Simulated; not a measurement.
## Molecular dynamics, with input and output: MnPt (part 1 of 5)

The run: molecular dynamics of MnPt (disordered cell, 24 atoms in the cell). Method and program: DFT PBE, scalar-relativistic, plane waves, PAW, no spin polarisation.

It belongs to a series of runs on one base structure; here: Langevin dynamics at 1070 K from the last frame before. Figures and captions count atoms from 1; the log counts them from 0 in places.

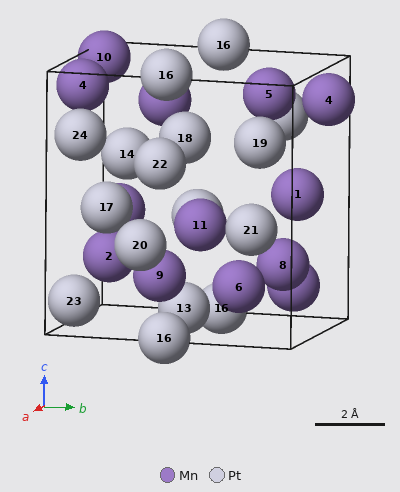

Fig. 1: The input geometry (spheres-only view of the cell of the calculation, seen at an oblique angle; atoms are numbered from 1 in the order of the input).

**Summary**

```csv
quantity,value
outcome,finished
mean temperature over the second half,1265 K
trajectory,"44 steps, 132 fs"
ensemble,nvt_langevin
temperature in the input,1070.0 K
time step,3.0 fs
electrons treated,396
potential energy (free energy of the electrons) (last step),−197047.9867 eV
Fermi energy (last step),15.072 eV
pressure (without the kinetic term) (last step),−13.57 GPa
largest force (length of the vector) (last step),1.978 eV/Å
hardware,"2 threads of Arm Neoverse V2, 24 GiB of memory available, shared host"
wall time,4.4 min (CPU time 8.6 min)
peak memory,0.93 GiB
```

**Remarks**

The k-point mesh is coarse (a preliminary or cheap run), so energies and forces are approximate. The program warns: the SCF threshold is loose for the printed forces; the SCF threshold is looser than advised for the printed stress. The run has no spin polarisation, so a magnetic state may lie lower. Spin–orbit coupling is left out, which matters for Pt. So short a trajectory is not equilibrated. The logged temperature at the start can lie below the typed one, since it is counted over all degrees of freedom.

**Input**
```yaml
crystal:
  lattice:
    - [7.480243, 0.087185, -0.141237]
    - [0.087185, 7.355876, -0.10722]
    - [-0.141237, -0.10722, 7.659163]
  atoms:
    - { symbol: Mn, position: [0.1914665752, 0.8349242833, 0.4861131172] }
    - { symbol: Mn, position: [0.3520624332, 0.1088811641, 0.2312356914] }
    - { symbol: Mn, position: [0.1876462685, 0.2914909648, 0.8156814907] }
    - { symbol: Mn, position: [0.4807898206, 0.0251155823, 0.890319169] }
    - { symbol: Mn, position: [0.4046016444, 0.7658103774, 0.8884966287] }
    - { symbol: Mn, position: [0.6937810402, 0.7155604626, 0.1873327962] }
    - { symbol: Mn, position: [0.1290482399, 0.0944336454, 0.3813500017] }
    - { symbol: Mn, position: [0.3915952648, 0.8247354916, 0.2422453592] }
    - { symbol: Mn, position: [0.7070838774, 0.3960768785, 0.2134834846] }
    - { symbol: Mn, position: [0.1898834091, 0.0438179126, 0.9651775104] }
    - { symbol: Mn, position: [0.6335419349, 0.5438163649, 0.4052319818] }
    - { symbol: Mn, position: [0.1251177293, 0.8062275418, 0.1323395475] }
    - { symbol: Pt, position: [0.4340053018, 0.4332030385, 0.0601463535] }
    - { symbol: Pt, position: [0.3625837029, 0.1808061242, 0.6253437468] }
    - { symbol: Pt, position: [0.0889181164, 0.746602778, 0.7719368754] }
    - { symbol: Pt, position: [0.9994644553, 0.4851913663, 0.0141885513] }
    - { symbol: Pt, position: [0.7246418971, 0.1832403609, 0.4618842799] }
    - { symbol: Pt, position: [0.5712095652, 0.4634307773, 0.7248935565] }
    - { symbol: Pt, position: [0.6834328745, 0.7942388614, 0.7371470253] }
    - { symbol: Pt, position: [0.027247881, 0.3914979866, 0.3652008206] }
    - { symbol: Pt, position: [0.8840577221, 0.8089952195, 0.429966036] }
    - { symbol: Pt, position: [0.8914290372, 0.4367756538, 0.6616912048] }
    - { symbol: Pt, position: [0.8850515531, 0.0905356806, 0.1213195297] }
    - { symbol: Pt, position: [0.8684126593, 0.1072845727, 0.7508070512] }
  symmetry: { detect: false }
basis:
  ecutwfc: 420
  xc_grid: 1
kpoints:
  mp_grid: { grid: [1, 1, 1], shift: [0.25, 0.25, 0.25] }
hamiltonian:
  xc: pbe
scf:
  occupations: { method: fermi_dirac, width: 0.0922 }
  lower_state_search: "off"
  convergence: { dr2_threshold: 1.0e-05 }
output:
  forces: true
  stress: true
md:
  timestep: 3.0
  n_steps: 44
  ensemble: nvt_langevin
  friction: 0.015
  temperature: 1070.0
  initial_velocities: maxwell_boltzmann
  seed: 76336
```

Command:
```bash
dft run input.yaml --threads 2 --pin off --max-ram 5120MiB --backend cpu --events-out ev --progress --plain --runs-dir out
```

**The program's output**
```
Warning: scf.convergence.dr2_threshold = 1e-5 eV is looser than this run's default, which is 1e-7 eV or tighter. The error in the forces grows as the threshold's square root, so leave the key out unless less accurate forces are enough
Warning: output.stress: scf.convergence.dr2_threshold = 1e-5 eV is looser than the 2.4e-9 eV advised for a printed stress (1e-10 eV for each atom of the cell: 24). What an SCF threshold leaves in a stress goes as its square root, and in the free energy as the threshold itself, and one threshold admits the most on a small cell: of the crystals measured, under no hybrid functional and no lock of the moments, on runs that ended without the residual-converged pass, on stresses that held no estimate of that error, the worst erred by over 100 MPa in a component at 1e-7 eV an atom and by under 5 at 1e-10. Set scf.convergence.dr2_threshold to 2.4e-9 eV or tighter. The threshold is an SCF's pass mark: one that does not reach it within its budget of iterations ends unconverged, or closes short of it on a stop that the run arms, and scf.convergence.dr2_threshold's page says what that costs each kind of run
Engine: dft, aarch64-unknown-linux-gnu
Pseudopotentials: kind: paw
Pseudopotential: Mn, paw, valence charge 15, recommended cutoff 420 eV (normal), Mn.paw
Pseudopotential: Pt, paw, valence charge 18, recommended cutoff 420 eV (normal), Pt.paw
Functional definition: PBE
  parameter kappa = 0.804
  parameter beta = 0.06672455060314922
  exchange = pbe_x(kappa = kappa, mu = beta*pi^2/3)
  correlation = pbe_c(beta = beta)
Crystal: 24 atoms, lattice volume = 421.147 Å³
Basis set: ecut = 420 eV, 8241 PW (Γ)
Bands: 238, of which v1, the nominal top of the filled ones, is band 198 counted from 1 (197 counted from 0)
Symmetry: 1 space group operations
k-points: 1
Non-local potential: Mn, projectors of the file, l = 0: 3, l = 1: 2, l = 2: 3, l = 3: 1
Non-local potential: Pt, projectors of the file, l = 0: 3, l = 1: 2, l = 2: 2, l = 3: 1
PAW form: soft (Blöchl's): semilocal exchange-correlation on the pseudo side does not see the compensation charge
PAW one-centre angular grid: Mn, 590 points (default); XC on 64 Gauss nodes
PAW one-centre angular grid: Pt, 590 points (default); XC on 64 Gauss nodes
Initial density: superposition of atomic densities (neutral atoms: chi_scale 0, normalization atom), corrected by the library's trained network
Initial wavefunctions: pseudopotential atomic-orbital guess
Functional: x = pbe(κ = 0.804, μ = 0.2195149727645171), c = pbe(β = 0.06672455060314922)
SCF iter   1: F=—  HF=-197045.592055 eV  |F-HF|=—  |Δ(HF+E_count)|=         —  Δρ=3.03e-2  dr2=6.33e0  ethr=1.77e-3  ⟨swp⟩=5.0  Hψ=769  notcnv=0  defer=1
preconditioner: auto → LDOS  [metal: Δε(μ)=0.048 eV  Ē_g=4.094 eV  σ=0.092 eV  W_gap=0.13  n_scr=144 (ndim 8)  ℏωp=25.8 eV  f_vac=0.024  D(μ)=37.36/eV (n_scr^D=462)  β→1.0]
SCF iter   2: F=—  HF=-197045.500673 eV  |F-HF|=—  |Δ(HF+E_count)|=   9.14e-2  Δρ=1.79e-2  dr2=1.19e0  ethr=1.60e-3  ⟨swp⟩=2.0  Hψ=293  notcnv=0  defer=2
SCF iter   3: F=—  HF=-197045.418351 eV  |F-HF|=—  |Δ(HF+E_count)|=   8.23e-2  Δρ=7.07e-3  dr2=1.97e-1  ethr=3.02e-4  ⟨swp⟩=2.0  Hψ=255  notcnv=0  defer=2
SCF iter   4: F=—  HF=-197045.404491 eV  |F-HF|=—  |Δ(HF+E_count)|=   1.39e-2  Δρ=1.72e-3  dr2=1.74e-2  ethr=4.97e-5  ⟨swp⟩=1.0  Hψ=236  notcnv=0  defer=2
SCF iter   5: F=—  HF=-197045.403974 eV  |F-HF|=—  |Δ(HF+E_count)|=   5.17e-4  Δρ=6.28e-4  dr2=2.06e-3  ethr=4.38e-6  ⟨swp⟩=1.0  Hψ=236  notcnv=0  defer=2
SCF iter   6: F=—  HF=-197045.402975 eV  |F-HF|=—  |Δ(HF+E_count)|=   9.99e-4  Δρ=2.45e-4  dr2=2.83e-4  ethr=5.20e-7  ⟨swp⟩=2.0  Hψ=237  notcnv=0  defer=2
SCF iter   7: F=—  HF=-197045.402964 eV  |F-HF|=—  |Δ(HF+E_count)|=   1.14e-5  Δρ=6.75e-5  dr2=1.87e-5  ethr=7.15e-8  ⟨swp⟩=2.0  Hψ=335  notcnv=0  defer=2
SCF iter   8: F=-197045.402962 eV  HF=-197045.402965 eV  |F-HF|=2.25e-6  |Δ(HF+E_count)|=   5.68e-7  Δρ=2.73e-5  dr2=2.78e-6  ethr=2.53e-9  ⟨swp⟩=4.0  Hψ=773  notcnv=0
SCF 1 converged in 8 iterations: F = -197045.402962 eV  dr2 = 2.78e-6
  greatest PAW one-centre occupation: 1.000 electrons in one spin orbital (limit 2), on the Pt atom at site 13 (counted from 0), in its partial waves of l = 0
md step     0: t =     0.00 fs  T =  1025.4 K  F+E_penalty+E_count = -197045.40296236 eV  E_kin = 3.181089 eV  P_inst = -8.8599 GPa  (8 SCF iters)
Initial density: handed on by an earlier stage of this run
Initial wavefunctions: those handed on with the density
iter 1 solved again at ethr=1.22e-4 eV; its pass at ethr=3.10e-3 eV (dr2=4.81e-1 eV) is discarded
SCF iter   1: F=—  HF=-197045.535175 eV  |F-HF|=—  |Δ(HF+E_count)|=         —  Δρ=7.86e-3  dr2=4.81e-1  ethr=1.22e-4  ⟨swp⟩=2.0  Hψ=1082  notcnv=0
preconditioner: auto → LDOS  [metal: Δε(μ)=0.030 eV  Ē_g=4.075 eV  σ=0.092 eV  W_gap=0.08  n_scr=144 (ndim 8)  ℏωp=25.8 eV  f_vac=0.025  D(μ)=39.92/eV (n_scr^D=484)  β→1.0]
SCF iter   2: F=—  HF=-197045.529968 eV  |F-HF|=—  |Δ(HF+E_count)|=   5.21e-3  Δρ=3.81e-3  dr2=7.38e-2  ethr=1.21e-4  ⟨swp⟩=2.0  Hψ=342  notcnv=0
SCF iter   3: F=—  HF=-197045.515223 eV  |F-HF|=—  |Δ(HF+E_count)|=   1.47e-2  Δρ=9.79e-4  dr2=6.40e-3  ethr=1.86e-5  ⟨swp⟩=2.0  Hψ=342  notcnv=0
SCF iter   4: F=—  HF=-197045.514010 eV  |F-HF|=—  |Δ(HF+E_count)|=   1.21e-3  Δρ=5.19e-4  dr2=1.51e-3  ethr=1.62e-6  ⟨swp⟩=1.0  Hψ=238  notcnv=0
SCF iter   5: F=—  HF=-197045.513963 eV  |F-HF|=—  |Δ(HF+E_count)|=   4.69e-5  Δρ=1.76e-4  dr2=1.79e-4  ethr=3.82e-7  ⟨swp⟩=1.0  Hψ=238  notcnv=0
SCF iter   6: F=—  HF=-197045.513967 eV  |F-HF|=—  |Δ(HF+E_count)|=   3.86e-6  Δρ=5.74e-5  dr2=1.34e-5  ethr=4.52e-8  ⟨swp⟩=2.0  Hψ=239  notcnv=0
SCF iter   7: F=-197045.513964 eV  HF=-197045.513967 eV  |F-HF|=2.91e-6  |Δ(HF+E_count)|=   4.52e-8  Δρ=2.49e-5  dr2=3.25e-6  ethr=2.53e-9  ⟨swp⟩=4.0  Hψ=746  notcnv=0
SCF 2 converged in 7 iterations: F = -197045.513964 eV  dr2 = 3.25e-6
md step     1: t =     3.00 fs  T =  1039.9 K  F+E_penalty+E_count = -197045.51396435 eV  E_kin = 3.225999 eV  P_inst = -9.0424 GPa  (7 SCF iters)
[... from here on the SCF iterations and repeated set-up lines of each step are left out, up to the last step ...]
SCF 3 converged in 7 iterations: F = -197045.646124 eV  dr2 = 3.49e-6
md step     2: t =     6.00 fs  T =  1178.2 K  F+E_penalty+E_count = -197045.64612396 eV  E_kin = 3.655024 eV  P_inst = -9.1555 GPa  (7 SCF iters)
SCF 4 converged in 7 iterations: F = -197045.804461 eV  dr2 = 3.27e-6
md step     3: t =     9.00 fs  T =  1287.2 K  F+E_penalty+E_count = -197045.80446103 eV  E_kin = 3.993289 eV  P_inst = -9.3190 GPa  (7 SCF iters)
SCF 5 converged in 7 iterations: F = -197045.967945 eV  dr2 = 2.28e-6
md step     4: t =    12.00 fs  T =  1212.4 K  F+E_penalty+E_count = -197045.96794494 eV  E_kin = 3.761264 eV  P_inst = -9.6162 GPa  (7 SCF iters)
SCF 6 converged in 6 iterations: F = -197046.132766 eV  dr2 = 9.00e-7
md step     5: t =    15.00 fs  T =  1309.7 K  F+E_penalty+E_count = -197046.13276617 eV  E_kin = 4.063003 eV  P_inst = -9.7736 GPa  (6 SCF iters)
SCF 7 converged in 5 iterations: F = -197046.290684 eV  dr2 = 9.59e-6
md step     6: t =    18.00 fs  T =  1321.7 K  F+E_penalty+E_count = -197046.29068429 eV  E_kin = 4.100291 eV  P_inst = -9.9852 GPa  (5 SCF iters)
SCF 8 converged in 6 iterations: F = -197046.435403 eV  dr2 = 1.56e-6
md step     7: t =    21.00 fs  T =  1311.6 K  F+E_penalty+E_count = -197046.43540315 eV  E_kin = 4.068840 eV  P_inst = -10.2153 GPa  (6 SCF iters)
SCF 9 converged in 6 iterations: F = -197046.573044 eV  dr2 = 1.75e-6
md step     8: t =    24.00 fs  T =  1293.1 K  F+E_penalty+E_count = -197046.57304386 eV  E_kin = 4.011646 eV  P_inst = -10.4381 GPa  (6 SCF iters)
SCF 10 converged in 6 iterations: F = -197046.668407 eV  dr2 = 1.28e-6
md step     9: t =    27.00 fs  T =  1281.7 K  F+E_penalty+E_count = -197046.66840670 eV  E_kin = 3.976178 eV  P_inst = -10.5171 GPa  (6 SCF iters)
SCF 11 converged in 7 iterations: F = -197046.721397 eV  dr2 = 8.25e-6
md step    10: t =    30.00 fs  T =  1230.1 K  F+E_penalty+E_count = -197046.72139704 eV  E_kin = 3.815950 eV  P_inst = -10.5003 GPa  (7 SCF iters)
SCF 12 converged in 6 iterations: F = -197046.743920 eV  dr2 = 9.93e-7
md step    11: t =    33.00 fs  T =  1247.7 K  F+E_penalty+E_count = -197046.74391993 eV  E_kin = 3.870512 eV  P_inst = -10.3715 GPa  (6 SCF iters)
SCF 13 converged in 5 iterations: F = -197046.730977 eV  dr2 = 4.83e-6
md step    12: t =    36.00 fs  T =  1208.1 K  F+E_penalty+E_count = -197046.73097657 eV  E_kin = 3.747788 eV  P_inst = -10.2620 GPa  (5 SCF iters)
SCF 14 converged in 6 iterations: F = -197046.694887 eV  dr2 = 4.52e-6
md step    13: t =    39.00 fs  T =  1152.2 K  F+E_penalty+E_count = -197046.69488734 eV  E_kin = 3.574247 eV  P_inst = -10.1506 GPa  (6 SCF iters)
SCF 15 converged in 6 iterations: F = -197046.656653 eV  dr2 = 5.35e-6
md step    14: t =    42.00 fs  T =  1154.5 K  F+E_penalty+E_count = -197046.65665253 eV  E_kin = 3.581451 eV  P_inst = -10.0055 GPa  (6 SCF iters)
SCF 16 converged in 5 iterations: F = -197046.630590 eV  dr2 = 7.56e-6
md step    15: t =    45.00 fs  T =  1236.9 K  F+E_penalty+E_count = -197046.63058980 eV  E_kin = 3.837026 eV  P_inst = -9.8130 GPa  (5 SCF iters)
SCF 17 converged in 5 iterations: F = -197046.609764 eV  dr2 = 4.27e-6
md step    16: t =    48.00 fs  T =  1233.3 K  F+E_penalty+E_count = -197046.60976439 eV  E_kin = 3.825932 eV  P_inst = -9.6870 GPa  (5 SCF iters)
SCF 18 converged in 6 iterations: F = -197046.598914 eV  dr2 = 5.12e-7
md step    17: t =    51.00 fs  T =  1267.2 K  F+E_penalty+E_count = -197046.59891429 eV  E_kin = 3.931015 eV  P_inst = -9.5836 GPa  (6 SCF iters)
SCF 19 converged in 5 iterations: F = -197046.603651 eV  dr2 = 8.72e-6
md step    18: t =    54.00 fs  T =  1243.9 K  F+E_penalty+E_count = -197046.60365062 eV  E_kin = 3.859018 eV  P_inst = -9.5931 GPa  (5 SCF iters)
SCF 20 converged in 6 iterations: F = -197046.626160 eV  dr2 = 2.51e-6
md step    19: t =    57.00 fs  T =  1477.1 K  F+E_penalty+E_count = -197046.62615960 eV  E_kin = 4.582272 eV  P_inst = -9.4455 GPa  (6 SCF iters)
SCF 21 converged in 8 iterations: F = -197046.667603 eV  dr2 = 1.64e-6
md step    20: t =    60.00 fs  T =  1467.2 K  F+E_penalty+E_count = -197046.66760262 eV  E_kin = 4.551530 eV  P_inst = -9.5102 GPa  (8 SCF iters)
SCF 22 converged in 6 iterations: F = -197046.729097 eV  dr2 = 2.47e-6
md step    21: t =    63.00 fs  T =  1452.5 K  F+E_penalty+E_count = -197046.72909702 eV  E_kin = 4.506039 eV  P_inst = -9.6023 GPa  (6 SCF iters)
SCF 23 converged in 6 iterations: F = -197046.799352 eV  dr2 = 5.85e-6
md step    22: t =    66.00 fs  T =  1558.6 K  F+E_penalty+E_count = -197046.79935224 eV  E_kin = 4.835072 eV  P_inst = -9.6096 GPa  (6 SCF iters)
SCF 24 converged in 6 iterations: F = -197046.834151 eV  dr2 = 2.24e-6
md step    23: t =    69.00 fs  T =  1376.0 K  F+E_penalty+E_count = -197046.83415126 eV  E_kin = 4.268768 eV  P_inst = -9.7795 GPa  (6 SCF iters)
SCF 25 converged in 6 iterations: F = -197046.827868 eV  dr2 = 4.04e-6
md step    24: t =    72.00 fs  T =  1363.7 K  F+E_penalty+E_count = -197046.82786836 eV  E_kin = 4.230477 eV  P_inst = -9.7640 GPa  (6 SCF iters)
SCF 26 converged in 6 iterations: F = -197046.797390 eV  dr2 = 2.76e-6
md step    25: t =    75.00 fs  T =  1241.2 K  F+E_penalty+E_count = -197046.79738967 eV  E_kin = 3.850392 eV  P_inst = -9.8051 GPa  (6 SCF iters)
SCF 27 converged in 6 iterations: F = -197046.766589 eV  dr2 = 3.96e-6
md step    26: t =    78.00 fs  T =  1242.7 K  F+E_penalty+E_count = -197046.76658926 eV  E_kin = 3.855265 eV  P_inst = -9.7759 GPa  (6 SCF iters)
SCF 28 converged in 6 iterations: F = -197046.748350 eV  dr2 = 4.17e-6
md step    27: t =    81.00 fs  T =  1321.4 K  F+E_penalty+E_count = -197046.74835002 eV  E_kin = 4.099273 eV  P_inst = -9.7252 GPa  (6 SCF iters)
SCF 29 converged in 6 iterations: F = -197046.765778 eV  dr2 = 5.41e-6
md step    28: t =    84.00 fs  T =  1283.5 K  F+E_penalty+E_count = -197046.76577758 eV  E_kin = 3.981583 eV  P_inst = -9.8191 GPa  (6 SCF iters)
SCF 30 converged in 5 iterations: F = -197046.834207 eV  dr2 = 7.12e-6
md step    29: t =    87.00 fs  T =  1207.5 K  F+E_penalty+E_count = -197046.83420678 eV  E_kin = 3.746086 eV  P_inst = -10.0314 GPa  (5 SCF iters)
SCF 31 converged in 7 iterations: F = -197046.954213 eV  dr2 = 5.15e-6
md step    30: t =    90.00 fs  T =  1322.0 K  F+E_penalty+E_count = -197046.95421291 eV  E_kin = 4.101252 eV  P_inst = -10.1611 GPa  (7 SCF iters)
SCF 32 converged in 5 iterations: F = -197047.104369 eV  dr2 = 7.00e-6
md step    31: t =    93.00 fs  T =  1415.9 K  F+E_penalty+E_count = -197047.10436931 eV  E_kin = 4.392560 eV  P_inst = -10.3723 GPa  (5 SCF iters)
SCF 33 converged in 5 iterations: F = -197047.253100 eV  dr2 = 5.68e-6
md step    32: t =    96.00 fs  T =  1360.5 K  F+E_penalty+E_count = -197047.25310030 eV  E_kin = 4.220567 eV  P_inst = -10.7289 GPa  (5 SCF iters)
SCF 34 converged in 5 iterations: F = -197047.383802 eV  dr2 = 6.54e-6
md step    33: t =    99.00 fs  T =  1350.7 K  F+E_penalty+E_count = -197047.38380243 eV  E_kin = 4.190043 eV  P_inst = -10.9713 GPa  (5 SCF iters)
SCF 35 converged in 5 iterations: F = -197047.489769 eV  dr2 = 6.16e-6
md step    34: t =   102.00 fs  T =  1288.4 K  F+E_penalty+E_count = -197047.48976909 eV  E_kin = 3.996943 eV  P_inst = -11.1852 GPa  (5 SCF iters)
SCF 36 converged in 5 iterations: F = -197047.593122 eV  dr2 = 6.57e-6
md step    35: t =   105.00 fs  T =  1261.5 K  F+E_penalty+E_count = -197047.59312246 eV  E_kin = 3.913572 eV  P_inst = -11.4152 GPa  (5 SCF iters)
SCF 37 converged in 6 iterations: F = -197047.692254 eV  dr2 = 1.71e-6
md step    36: t =   108.00 fs  T =  1135.7 K  F+E_penalty+E_count = -197047.69225401 eV  E_kin = 3.523178 eV  P_inst = -11.7491 GPa  (6 SCF iters)
SCF 38 converged in 6 iterations: F = -197047.793160 eV  dr2 = 1.03e-6
md step    37: t =   111.00 fs  T =  1137.6 K  F+E_penalty+E_count = -197047.79316006 eV  E_kin = 3.529157 eV  P_inst = -11.9876 GPa  (6 SCF iters)
SCF 39 converged in 5 iterations: F = -197047.896995 eV  dr2 = 3.20e-6
md step    38: t =   114.00 fs  T =  1252.6 K  F+E_penalty+E_count = -197047.89699465 eV  E_kin = 3.885810 eV  P_inst = -12.1587 GPa  (5 SCF iters)
SCF 40 converged in 6 iterations: F = -197047.975914 eV  dr2 = 7.27e-7
md step    39: t =   117.00 fs  T =  1224.6 K  F+E_penalty+E_count = -197047.97591378 eV  E_kin = 3.799108 eV  P_inst = -12.3733 GPa  (6 SCF iters)
SCF 41 converged in 7 iterations: F = -197048.017284 eV  dr2 = 1.89e-6
md step    40: t =   120.00 fs  T =  1212.1 K  F+E_penalty+E_count = -197048.01728352 eV  E_kin = 3.760217 eV  P_inst = -12.4331 GPa  (7 SCF iters)
SCF 42 converged in 6 iterations: F = -197048.038582 eV  dr2 = 1.24e-6
md step    41: t =   123.00 fs  T =  1181.6 K  F+E_penalty+E_count = -197048.03858184 eV  E_kin = 3.665553 eV  P_inst = -12.4964 GPa  (6 SCF iters)
SCF 43 converged in 5 iterations: F = -197048.036004 eV  dr2 = 7.76e-6
md step    42: t =   126.00 fs  T =  1159.7 K  F+E_penalty+E_count = -197048.03600447 eV  E_kin = 3.597746 eV  P_inst = -12.5606 GPa  (5 SCF iters)
SCF 44 converged in 5 iterations: F = -197048.016436 eV  dr2 = 5.96e-6
md step    43: t =   129.00 fs  T =  1089.1 K  F+E_penalty+E_count = -197048.01643631 eV  E_kin = 3.378736 eV  P_inst = -12.6529 GPa  (5 SCF iters)
iter 1 solved again at ethr=4.16e-4 eV; its pass at ethr=3.10e-3 eV (dr2=1.65e0 eV) is discarded
SCF iter   1: F=—  HF=-197048.037274 eV  |F-HF|=—  |Δ(HF+E_count)|=         —  Δρ=1.43e-2  dr2=1.66e0  ethr=4.16e-4  ⟨swp⟩=1.0  Hψ=920  notcnv=0
preconditioner: auto → LDOS  [metal: Δε(μ)=0.054 eV  Ē_g=4.013 eV  σ=0.092 eV  W_gap=0.14  n_scr=144 (ndim 8)  ℏωp=25.8 eV  f_vac=0.023  D(μ)=37.48/eV (n_scr^D=464)  β→1.0]
SCF iter   2: F=—  HF=-197048.010820 eV  |F-HF|=—  |Δ(HF+E_count)|=   2.65e-2  Δρ=7.41e-3  dr2=3.02e-1  ethr=4.16e-4  ⟨swp⟩=2.0  Hψ=258  notcnv=0
SCF iter   3: F=—  HF=-197047.987855 eV  |F-HF|=—  |Δ(HF+E_count)|=   2.30e-2  Δρ=1.32e-3  dr2=7.31e-3  ethr=7.64e-5  ⟨swp⟩=1.0  Hψ=238  notcnv=0
SCF iter   4: F=—  HF=-197047.986720 eV  |F-HF|=—  |Δ(HF+E_count)|=   1.13e-3  Δρ=6.93e-4  dr2=2.55e-3  ethr=1.85e-6  ⟨swp⟩=2.0  Hψ=412  notcnv=0
SCF iter   5: F=—  HF=-197047.986660 eV  |F-HF|=—  |Δ(HF+E_count)|=   6.01e-5  Δρ=1.95e-4  dr2=1.80e-4  ethr=6.44e-7  ⟨swp⟩=1.0  Hψ=238  notcnv=0
SCF iter   6: F=—  HF=-197047.986668 eV  |F-HF|=—  |Δ(HF+E_count)|=   8.66e-6  Δρ=7.42e-5  dr2=2.45e-5  ethr=4.54e-8  ⟨swp⟩=1.0  Hψ=238  notcnv=0
SCF iter   7: F=-197047.986668 eV  HF=-197047.986668 eV  |F-HF|=9.58e-7  |Δ(HF+E_count)|=   2.24e-7  Δρ=1.78e-5  dr2=1.32e-6  ethr=2.53e-9  ⟨swp⟩=4.0  Hψ=762  notcnv=0
SCF 45 converged in 7 iterations: F = -197047.986668 eV  dr2 = 1.32e-6
md step    44: t =   132.00 fs  T =  1109.9 K  F+E_penalty+E_count = -197047.98666753 eV  E_kin = 3.443158 eV  P_inst = -12.6941 GPa  (7 SCF iters)
```
